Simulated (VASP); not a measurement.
**Driving VASP from ASE on WS2 (Tungstenite)**

Do ASE scripts that read WS2 (Tungstenite) from different structure formats give one answer, and do several routes find one equilibrium volume? All runs use LDA. Left out of this account: 1 further run (fields: a reference on another mesh). The start is a cell from a database of measured crystal structures.

Program: VASP 6.6.1. Level of theory: LDA; plane waves and PAW (W, S). Results are calculated unless marked as measured.

## (1) The starting structure

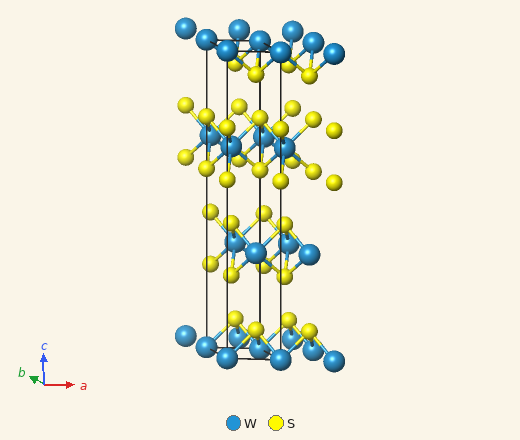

The starting structure, seen slightly off an axis (tungsten blue, sulfur yellow). 2×2×1 cells are drawn. This picture shows the conventional cell, with its axes. Bonds to atoms that aren't drawn are left out. Some periodic images of atoms are drawn too.

## (2) A single point (LDA, through ASE)

A single point through ASE, with the structure read from a POSCAR.

Contents of run.py:

```python
import numpy as np
from ase.calculators.vasp import Vasp
from ase.io import read
from ase.dft.bandgap import bandgap

atoms = read('structure.vasp')

calc = Vasp(
    xc='lda',
    pp='LDA',
    prec='Accurate',
    encut=400,
    ediff=1e-06,
    nelm=100,
    ismear=-1,
    sigma=0.05,
    lreal=False,
    algo='Normal',
    nbands=15,
    lasph=True,
    lorbit=11,
    lwave=False,
    lcharg=False,
    kpar=4,
    isif=2,
    pp_version='64',
    setups={'W': '', 'S': ''},
    kpts=(9, 9, 9),
    gamma=True,
    txt='vasp.out',
)
atoms.calc = calc

print("energy (eV):", round(atoms.get_potential_energy(), 6))
print("Fermi level (eV):", round(calc.get_fermi_level(), 4))
print("forces (eV/A):")
print(np.round(atoms.get_forces(), 4))
print("stress (GPa, Voigt, tension positive):", np.round(atoms.get_stress() * 160.21766, 3))
gap, p1, p2 = bandgap(calc, direct=False)
print("gap on the mesh (eV):", round(gap, 4))
```

Contents of structure.vasp:

```
WS2
1.0
    3.1580000000      0.0000000000      0.0000000000
   -1.5790000000     -2.7349082252      0.0000000000
    0.0000000000      1.8232721501     -6.1633333333
W S
1 2
Direct
    0.0000000000      0.0000000000      0.0000000000
    0.7503000000      0.5006000000      0.2509000000
    0.5810000000      0.1620000000      0.7430000000
```

PAW data sets: W and S (LDA family, release 64).

Started as:

```console
$ export ASE_VASP_COMMAND="mpirun -np 4 vasp_std"
$ python run.py
```

The log of the run:

```text
energy (eV): -26.316422
Fermi level (eV): 6.7524
forces (eV/A):
[[-0.      0.      0.589 ]
 [ 0.     -0.     -0.0134]
 [-0.     -0.     -0.5756]]
stress (GPa, Voigt, tension positive): [ 4.079  4.079  3.47   0.    -0.    -0.   ]
gap on the mesh (eV): 1.0837
```

Run time: 30 s. Hardware: 4 MPI ranks of AMD EPYC 7R43, shared host; peak memory 0.55 GiB; 1.8 min of CPU time.

The logs omit lines about the potential files and the build; timing stands in the text.

ASE turned this into the INCAR:

```
ENCUT = 400.000000
SIGMA = 0.050000
EDIFF = 1.00e-06
ALGO = Normal
PREC = Accurate
ISIF = 2
ISMEAR = -1
KPAR = 4
LORBIT = 11
NBANDS = 15
NELM = 100
LASPH = .TRUE.
LCHARG = .FALSE.
LWAVE = .FALSE.
LREAL = .FALSE.
```

The KPOINTS that ASE wrote:

```
KPOINTS created by Atomic Simulation Environment
0
Gamma
9 9 9
0 0 0
```

vasp.out:

```text
[banner, memory and clock lines left out]
running    4 mpi-ranks, on    1 nodes
 distrk:  each k-point on    1 cores,    4 groups
 distr:  one band on    1 cores,    1 groups

 POSCAR found type information on POSCAR W S
 POSCAR found :  2 types and       3 ions
 LDA part: xc-table for (Slater(with rela. corr.)+CA(PZ))
 , standard interpolation
 POSCAR, INCAR and KPOINTS ok, starting setup
 FFT: planning ... GRIDC
 FFT: planning ... GRID_SOFT
 FFT: planning ... GRID
 WAVECAR not read
 entering main loop
       N       E                     dE             d eps       ncg     rms          rms(c)
DAV:   1     0.586209916849E+02    0.58621E+02   -0.69657E+03  2646   0.846E+02
DAV:   2    -0.236635657122E+02   -0.82285E+02   -0.77738E+02  3315   0.193E+02
DAV:   3    -0.276703331938E+02   -0.40068E+01   -0.39771E+01  3341   0.443E+01
DAV:   4    -0.277162327934E+02   -0.45900E-01   -0.45884E-01  3278   0.523E+00
DAV:   5    -0.277170874644E+02   -0.85467E-03   -0.85461E-03  3516   0.687E-01    0.283E+01
DAV:   6    -0.265456491698E+02    0.11714E+01   -0.30050E+00  3541   0.124E+01    0.121E+01
DAV:   7    -0.263842629989E+02    0.16139E+00   -0.91806E-01  2837   0.775E+00    0.671E+00
DAV:   8    -0.263187750861E+02    0.65488E-01   -0.14400E-01  3222   0.317E+00    0.940E-01
DAV:   9    -0.263172820995E+02    0.14930E-02   -0.16878E-02  3264   0.962E-01    0.482E-01
DAV:  10    -0.263164946006E+02    0.78750E-03   -0.56108E-03  3306   0.469E-01    0.174E-01
DAV:  11    -0.263164269052E+02    0.67695E-04   -0.58637E-04  3229   0.169E-01    0.554E-02
DAV:  12    -0.263164229777E+02    0.39275E-05   -0.15785E-05  3425   0.344E-02    0.377E-02
DAV:  13    -0.263164220979E+02    0.87985E-06   -0.11247E-05  3355   0.203E-02    0.803E-03
DAV:  14    -0.263164220707E+02    0.27186E-07   -0.70127E-07  2018   0.619E-03
   1 F= -.26316422E+02 E0= -.26316422E+02  d E =-.470824E-06
```

From OUTCAR (step 2):

```text
ion  position               nearest neighbor table
   1  0.000  0.000  0.000-   2 2.39   2 2.39   2 2.39   3 2.42   3 2.42   3 2.42
   2  0.750  0.501  0.251-   1 2.39   1 2.39   1 2.39
   3  0.581  0.162  0.743-   1 2.42   1 2.42   1 2.42

  LATTYP: Found a trigonal (rhomboedric) cell.
 ALAT       =     6.4273633094
 COS(alpha) =     0.8792940837

 Subroutine GETGRP returns: Found  6 space group operations
 (whereof  6 operations were pure point group operations)

The static configuration has the point symmetry C_3v.

 Found     85 irreducible k-points:

   k-points           NKPTS =     85   k-points in BZ     NKDIM =     85   number of bands    NBANDS=     15

   dimension x,y,z NGX =    24 NGY =   24 NGZ =   42
   dimension x,y,z NGXF=    48 NGYF=   48 NGZF=   84

   ENCUT  =  400.0 eV  29.40 Ry    5.42 a.u.   5.15  5.15 10.48*2*pi/ulx,y,z

   NELECT =      18.0000    total number of electrons

 k-points in reciprocal lattice and weights: KPOINTS created by Atomic Simulation Env
   0.00000000  0.00000000  0.00000000       0.001
   0.11111111 -0.00000000  0.00000000       0.008
   0.22222222  0.00000000  0.00000000       0.008
   0.33333333  0.00000000  0.00000000       0.008
   0.44444444  0.00000000  0.00000000       0.008
   0.00000000  0.11111111  0.00000000       0.008
   0.11111111  0.11111111  0.00000000       0.016
   0.22222222  0.11111111  0.00000000       0.016
   0.33333333  0.11111111 -0.00000000       0.016
[...]
0.00000000  0.00000000  0.44444444       0.003
   0.11111111 -0.00000000  0.44444444       0.008

 average (electrostatic) potential at core
       1 -40.3230       2 -86.2226       3 -86.2099

 E-fermi :   6.7524

 k-point     1 :       0.0000    0.0000    0.0000
  band No.  band energies     occupation
    ...
      5       2.7502      2.00000
      6       4.0057      2.00000
      7       4.0057      2.00000
      8       4.7640      2.00000
      9       5.0474      2.00000
     10       8.4722      0.00000
     11       8.4722      0.00000
     12       8.8329      0.00000
     13       8.8329      0.00000
     14      11.0156      0.00000
    ...

 k-point     2 :       0.1111   -0.0000    0.0000
  band No.  band energies     occupation
    ...
      5       2.9562      2.00000
      6       3.3022      2.00000
      7       3.6923      2.00000
      8       4.8418      2.00000
      9       5.1659      2.00000
     10       8.1598      0.00000
     11       8.5061      0.00000
     12       8.5937      0.00000
     13       8.8954      0.00000
     14      11.9094      0.00000
    ...

 k-point     3 :       0.2222    0.0000    0.0000
  band No.  band energies     occupation
    ...
      5       2.2146      2.00000
      6       3.0324      2.00000
      7       3.5251      2.00000
      8       4.5321      2.00000
      9       4.8200      2.00000
     10       7.5881      0.00000
     11       8.3339      0.00000
     12       8.9599      0.00000
     13       9.5134      0.00000
     14      12.9381      0.00000
    ...

  Total       -1.3553787     -1.3553787     -1.1527586      0.0000000     -0.0000000      0.0000000
  in kB      -40.7944136    -40.7944136    -34.6959207      0.0000000     -0.0000000      0.0000000
  external PRESSURE =     -38.7615826 kB  Pullay stress =       0.0000000 kB

  energy-cutoff  :      400.00
  volume of cell :       53.23
      direct lattice vectors                 reciprocal lattice vectors
     3.158000000  0.000000000  0.000000000     0.316656111 -0.182821491 -0.054083288
    -1.579000000 -2.734908225  0.000000000     0.000000000 -0.365642982 -0.108166577
     0.000000000  1.823272150 -6.163333333     0.000000000  0.000000000 -0.162249865

 POSITION                                       TOTAL-FORCE (eV/Angst)
 -----------------------------------------------------------------------------------
      0.00000      0.00000      0.00000        -0.000000      0.000000      0.588978
      1.57900     -0.91164     -1.54638         0.000000     -0.000000     -0.013382
      1.57900      0.91164     -4.57936        -0.000000     -0.000000     -0.575596
 -----------------------------------------------------------------------------------
    total drift:                                0.000000      0.000004     -0.000251

  FREE ENERGIE OF THE ION-ELECTRON SYSTEM (eV)
  ---------------------------------------------------
  free  energy   TOTEN  =       -26.3164220707 eV

  energy  without entropy=      -26.3164215999  energy(sigma->0) =      -26.31642184

 total charge
# of ion       s       p       d       tot
------------------------------------------
    1        0.567   0.713   4.301   5.582
    2        1.357   2.357   0.000   3.715
    3        1.360   2.340   0.000   3.700
--------------------------------------------------
tot          3.285   5.411   4.301  12.996

[... 3 further parts left out ...]
```

This run has no spin polarisation, although W can carry a moment. The gap is read on the k-mesh alone, so it is an upper bound where the band edges lie off the mesh. At this level the cell is under a tension of 3.9 GPa, so at these settings it is away from equilibrium. The data set W keeps the semicore shell frozen, which is cheaper and a little less accurate.

This step gave:

| Item | Value |
| --- | --- |
| SCF cycles | 14 |
| electrons | 18 |
| bands | 15 |
| irreducible k-points | 85 |
| symmetry operations | 6 |
| free energy (TOTEN) | -26.32 eV |
| Fermi energy | 6.752 eV |
| pressure | -3.876 GPa |
| metallic | no |
| valence top at k | 0, 0, 0.4444 |
| conduction bottom at k | -0.3333, 0.1111, 0 |
| least direct gap at k | 0.3333, 0.3333, 0.1111 |
| gap on the k-mesh | 1.084 eV |
| least direct gap on the k-mesh | 1.885 eV |

Force by atom:

```
atom  x (eV/Å)  y (eV/Å)  z (eV/Å)   size
  W1     0.000     0.000     0.589  0.589
  S2     0.000     0.000    -0.013  0.013
  S3     0.000     0.000    -0.576  0.576
```

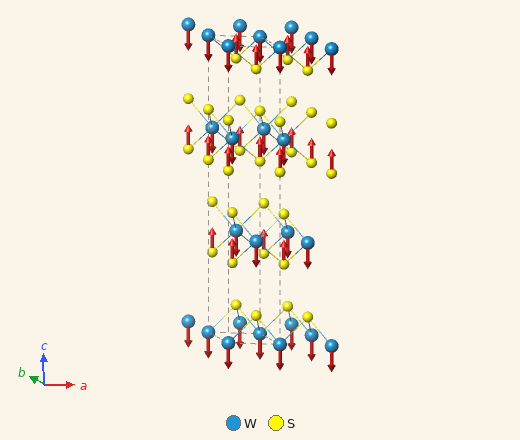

Force as arrows, the longest 0.589 eV/Å. Bonds to atoms that aren't drawn are left out. 2×2×1 conventional cells are drawn. Some periodic images of atoms are drawn too.

The pressure is -3.88 GPa and the largest force 0.589 eV/Å, so the cell is not at a minimum at these settings.

## (3) Self-consistent run (LDA, through ASE)

System of this step: WS2 (Tungstenite). The structure is trigonal, space group R3m (No. 160). Conventional cell: a = 3.158 Å, b = 3.158 Å, c = 18.490 Å, α = 90.00°, β = 90.00°, γ = 120.00°. Nearest to W lie 6 S at 2.39 to 2.42 Å. S has 3 W at 2.39 Å nearest. Nearest to S lie 3 W at 2.42 Å. Farther neighbours and most contacts between anions are not listed.

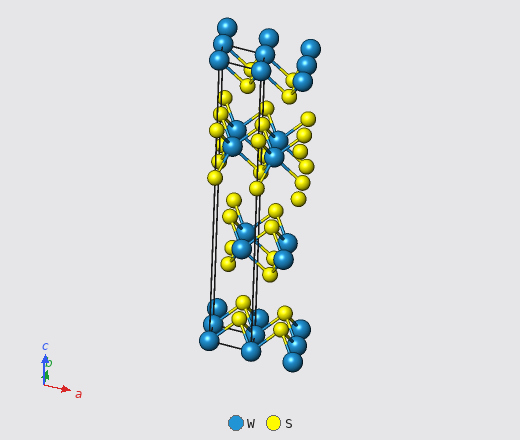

The cell of this step (tungsten blue, sulfur yellow). Bonds to atoms that aren't drawn are left out. 2×2×1 cells are drawn. Some periodic images of atoms are drawn too.

The single point through ASE, with the structure read from a CIF with its space group. The file expands to the conventional cell of 9 atoms, on a 7×7×1 mesh.

Edit run.py of step 2 so:

```diff
@@ -5,3 +5,3 @@
 
-atoms = read('structure.vasp')
+atoms = read('WS2.cif')
 
@@ -18,3 +18,3 @@
     algo='Normal',
-    nbands=15,
+    nbands=36,
     lasph=True,
@@ -27,3 +27,3 @@
     setups={'W': '', 'S': ''},
-    kpts=(9, 9, 9),
+    kpts=(7, 7, 1),
     gamma=True,
```

Contents of WS2.cif:

```cif
data_WS2
_cell_length_a 3.15800000
_cell_length_b 3.15800000
_cell_length_c 18.49000000
_cell_angle_alpha 90.00000000
_cell_angle_beta 90.00000000
_cell_angle_gamma 120.00000000
_space_group_name_H-M_alt 'R3m'
_space_group_name_Hall 'R 3 -2"'
_space_group_IT_number 160
loop_
_space_group_symop_operation_xyz
'x,y,z'
'-y,x-y,z'
'-x+y,-x,z'
'-y,-x,z'
'-x+y,y,z'
'x,x-y,z'
'x+2/3,y+1/3,z+1/3'
'-y+2/3,x-y+1/3,z+1/3'
'-x+y+2/3,-x+1/3,z+1/3'
'-y+2/3,-x+1/3,z+1/3'
'-x+y+2/3,y+1/3,z+1/3'
'x+2/3,x-y+1/3,z+1/3'
'x+1/3,y+2/3,z+2/3'
'-y+1/3,x-y+2/3,z+2/3'
'-x+y+1/3,-x+2/3,z+2/3'
'-y+1/3,-x+2/3,z+2/3'
'-x+y+1/3,y+2/3,z+2/3'
'x+1/3,x-y+2/3,z+2/3'
loop_
_atom_site_label
_atom_site_type_symbol
_atom_site_symmetry_multiplicity
_atom_site_Wyckoff_symbol
_atom_site_fract_x
_atom_site_fract_y
_atom_site_fract_z
_atom_site_occupancy
W1 W 3 a 0.0000000000 0.0000000000 0.0000000000 1
S1 S 3 a 0.6666666667 0.3333333333 0.0836333333 1
S2 S 3 a 0.3333333333 0.6666666667 0.2476666667 1
```

The log of the run:

```text
energy (eV): -78.95068
Fermi level (eV): 6.7156
forces (eV/A):
[[-0.      0.     -0.5898]
 [-0.     -0.     -0.5898]
 [-0.     -0.     -0.5898]
 [ 0.     -0.      0.0117]
 [ 0.      0.      0.0117]
 [ 0.     -0.      0.0117]
 [-0.      0.      0.5781]
 [ 0.      0.      0.5781]
 [-0.      0.      0.5781]]
stress (GPa, Voigt, tension positive): [4.081 4.081 3.463 0.    0.    0.   ]
gap on the mesh (eV): 1.1976
```

The job ended after 22 s (4 MPI ranks; peak memory 0.69 GiB).

The INCAR that ASE wrote:

```
ENCUT = 400.000000
SIGMA = 0.050000
EDIFF = 1.00e-06
ALGO = Normal
PREC = Accurate
ISIF = 2
ISMEAR = -1
KPAR = 4
LORBIT = 11
NBANDS = 36
NELM = 100
LASPH = .TRUE.
LCHARG = .FALSE.
LWAVE = .FALSE.
LREAL = .FALSE.
```

The KPOINTS that ASE wrote:

```
KPOINTS created by Atomic Simulation Environment
0
Gamma
7 7 1
0 0 0
```

VASP's own log, vasp.out:

```text
[banner, memory and clock lines left out]
running    4 mpi-ranks, on    1 nodes
 distrk:  each k-point on    1 cores,    4 groups
 distr:  one band on    1 cores,    1 groups

 POSCAR found type information on POSCAR W S
 POSCAR found :  2 types and       9 ions
 LDA part: xc-table for (Slater(with rela. corr.)+CA(PZ))
 , standard interpolation
 POSCAR, INCAR and KPOINTS ok, starting setup
 FFT: planning ... GRIDC
 FFT: planning ... GRID_SOFT
 FFT: planning ... GRID
 WAVECAR not read
 entering main loop
       N       E                     dE             d eps       ncg     rms          rms(c)
DAV:   1     0.219788226382E+03    0.21979E+03   -0.20815E+04   584   0.108E+03
DAV:   2    -0.640482208738E+02   -0.28384E+03   -0.27368E+03   764   0.241E+02
DAV:   3    -0.826950389445E+02   -0.18647E+02   -0.18464E+02   752   0.616E+01
DAV:   4    -0.831426223468E+02   -0.44758E+00   -0.44559E+00   800   0.999E+00
DAV:   5    -0.831535701264E+02   -0.10948E-01   -0.10935E-01   756   0.153E+00    0.490E+01
DAV:   6    -0.796363980797E+02    0.35172E+01   -0.15501E+01   812   0.155E+01    0.218E+01
DAV:   7    -0.792113010465E+02    0.42510E+00   -0.55613E+00   804   0.108E+01    0.105E+01
DAV:   8    -0.789592380223E+02    0.25206E+00   -0.82955E-01   800   0.456E+00    0.165E+00
DAV:   9    -0.789535417468E+02    0.56963E-02   -0.98704E-02   824   0.143E+00    0.544E-01
DAV:  10    -0.789510965762E+02    0.24452E-02   -0.20051E-02   808   0.641E-01    0.486E-01
DAV:  11    -0.789508530803E+02    0.24350E-03   -0.41694E-03   820   0.302E-01    0.108E-01
DAV:  12    -0.789506861632E+02    0.16692E-03   -0.71592E-04   812   0.136E-01    0.621E-02
DAV:  13    -0.789506887367E+02   -0.25735E-05   -0.40261E-05   772   0.307E-02    0.347E-02
DAV:  14    -0.789506811159E+02    0.76208E-05   -0.35274E-05   796   0.253E-02    0.171E-02
DAV:  15    -0.789506807833E+02    0.33255E-06   -0.65176E-06   684   0.114E-02
   1 F= -.78950681E+02 E0= -.78950680E+02  d E =-.119097E-05
```

Parts of OUTCAR (step 3):

```text
  LATTYP: Found a hexagonal cell.
 ALAT       =     3.1580000000
 C/A-ratio  =     5.8549715009

The static configuration has the point symmetry C_3v.

 Found      8 irreducible k-points:

   k-points           NKPTS =      8   k-points in BZ     NKDIM =      8   number of bands    NBANDS=     36

   dimension x,y,z NGX =    24 NGY =   24 NGZ =  126
   dimension x,y,z NGXF=    48 NGYF=   48 NGZF=  252

   ENCUT  =  400.0 eV  29.40 Ry    5.42 a.u.   5.15  5.15 30.15*2*pi/ulx,y,z

   NELECT =      54.0000    total number of electrons

 E-fermi :   6.7156

 k-point     1 :       0.0000    0.0000    0.0000
  band No.  band energies     occupation
    ...
     23       4.0299      2.00000
     24       4.7643      2.00000
     25       5.0478      2.00000
     26       6.1454      1.99998
     27       6.1454      1.99998
     28       8.4724      0.00000
     29       8.4729      0.00000
     30       8.5452      0.00000
     31       8.5453      0.00000
     32       8.5456      0.00000
    ...

 k-point     2 :       0.1429   -0.0000    0.0000
  band No.  band energies     occupation
    ...
     23       4.1015      2.00000
     24       4.8708      2.00000
     25       5.0754      2.00000
     26       5.5997      2.00000
     27       5.6299      2.00000
     28       7.9218      0.00000
     29       8.2333      0.00000
     30       8.2770      0.00000
     31       8.3400      0.00000
     32       8.4698      0.00000
    ...

  Total       -4.0679644     -4.0679644     -3.4513044     -0.0000000      0.0000000     -0.0000000
  in kB      -40.8127570    -40.8127570    -34.6259785     -0.0000000      0.0000000     -0.0000000
  external PRESSURE =     -38.7504975 kB  Pullay stress =       0.0000000 kB

  energy-cutoff  :      400.00
  volume of cell :      159.70
      direct lattice vectors                 reciprocal lattice vectors
     3.158000000  0.000000000  0.000000000     0.316656111  0.182821491  0.000000000
    -1.579000000  2.734908225  0.000000000     0.000000000  0.365642982  0.000000000
     0.000000000  0.000000000 18.490000000     0.000000000  0.000000000  0.054083288

 POSITION                                       TOTAL-FORCE (eV/Angst)
 -----------------------------------------------------------------------------------
      0.00000      0.00000      0.00000        -0.000000      0.000000     -0.589846
      1.57900      0.91164      6.16333        -0.000000     -0.000000     -0.589846
      0.00000      1.82327     12.32667        -0.000000     -0.000000     -0.589846
      1.57900      0.91164      1.54638         0.000000     -0.000000      0.011718
      0.00000      1.82327      7.70971         0.000000      0.000000      0.011718
     -1.57900      2.73491     13.87305         0.000000     -0.000000      0.011718
     -0.00000      1.82327      4.57936        -0.000000      0.000000      0.578128
      3.15800      0.00000     10.74269         0.000000      0.000000      0.578128
      1.57900      0.91164     16.90602        -0.000000      0.000000      0.578128
 -----------------------------------------------------------------------------------
    total drift:                               -0.000000     -0.000000      0.000845

  FREE ENERGIE OF THE ION-ELECTRON SYSTEM (eV)
  ---------------------------------------------------
  free  energy   TOTEN  =       -78.9506807833 eV

  energy  without entropy=      -78.9506795924  energy(sigma->0) =      -78.95068019

 total charge
# of ion       s       p       d       tot
------------------------------------------
    1        0.568   0.713   4.301   5.582
    2        0.568   0.713   4.301   5.582
    3        0.568   0.713   4.301   5.582
    4        1.357   2.358   0.000   3.715
    5        1.357   2.358   0.000   3.715
    6        1.357   2.358   0.000   3.715
    7        1.360   2.340   0.000   3.700
    8        1.360   2.340   0.000   3.700
    9        1.360   2.340   0.000   3.700
--------------------------------------------------
tot          9.854  16.232  12.902  38.989

[... 1 part as in an earlier step ...]

[... 7 further parts left out ...]
```

A gap read on the k-mesh alone can miss the band edges.

This step gave:

- SCF cycles: 15
- electrons: 54
- bands: 36
- irreducible k-points: 8
- free energy (TOTEN): -78.9507 eV
- Fermi energy: 6.716 eV
- pressure: -3.875 GPa
- valence top at k: 0, 0, 0
- conduction bottom at k: 0.1429, 0.1429, 0
- least direct gap at k: 0.1429, 0, 0
- gap on the k-mesh: 1.198 eV
- least direct gap on the k-mesh: 2.292 eV

Force by atom:

```
atom  x (eV/Å)  y (eV/Å)  z (eV/Å)   size
  W1     0.000     0.000    -0.590  0.590
  W2     0.000     0.000    -0.590  0.590
  W3     0.000     0.000    -0.590  0.590
  S4     0.000     0.000     0.012  0.012
  S5     0.000     0.000     0.012  0.012
  S6     0.000     0.000     0.012  0.012
  S7     0.000     0.000     0.578  0.578
  S8     0.000     0.000     0.578  0.578
  S9     0.000     0.000     0.578  0.578
```

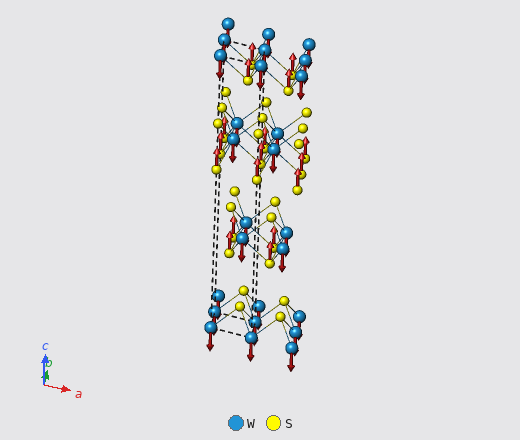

Force as arrows, the longest 0.590 eV/Å. Bonds to atoms that aren't drawn are left out. 2×2×1 cells are drawn. Some periodic images of atoms are drawn too.

The energy lies -0.16 meV an atom from the first script, since this cell and mesh sample the zone at other points.

(Continued in part 2 of 3.)

[Lines on the potential files, build, host, timing and source positions are cut from VASP's logs without a mark.]

[Logs are printed without paths, hosts, clocks, repeated set-up lines and the standing remarks that a program may print on its own settings, such as how far it seeks lower states.]

[Hosts, paths, dates, database ids (printed as entryN), source tags and the programs' standing remarks are cut or masked in the printed files.]

[A measured line is paired with the nearest computed mode of its activity, which favours agreement.]

[In band tables of VASP the shares of atoms and orbitals are scaled to a sum of 1 inside the atoms' spheres.]
